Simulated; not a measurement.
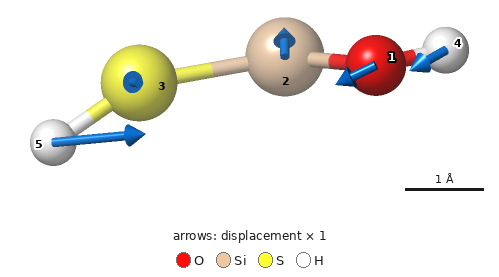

A relaxation of SiH2SO. The starting structure is drawn; blue arrows show the displacements, at their true length. The two geometries are superimposed by the best rigid fit.

Style: ball-and-stick. Shown from a free direction.

The calculation used an electronic-structure code, RKS PBE-D4/def2-SVP. (force threshold 0.03 eV/Å; at most 250 steps)

Which element moves most?

Hydrogen: up to 1.32 Å, against 0.59 Å for oxygen.

Describe the change and its energy.

The largest move after the best rigid fit is that of H5, 1.32 Å. By element the largest moves are H 1.32 Å, O 0.59 Å, Si 0.52 Å, S 0.43 Å. Near-neighbour distances that change, for instance: Si2–S3 1.928 → 2.180 Å, O1–Si2 1.623 → 1.702 Å, O1–H4 0.961 → 0.976 Å, S3–H5 1.360 → 1.366 Å. Among the angles between lasting bonds that change: Si2–S3–H5 155.6° → 93.8°, O1–Si2–S3 125.9° → 97.4°, Si2–O1–H4 117.3° → 112.1°. Among other motions, groups turn about Si2–S3 by about 75°. Over 12 geometry steps the energy falls by 1.880 eV. Largest force component: 3.9 eV/Å at the start, 0.0018 eV/Å at the end.

Cost: the run behind this (5 atoms in its input) took 5.5 s on 2 threads of Intel Xeon 6975P-C. The command was `dft run in.yaml --threads 2 --pin off --events-out ev --progress --plain --max-ram 4352MiB`. The host was shared with other jobs. The program was a development build.
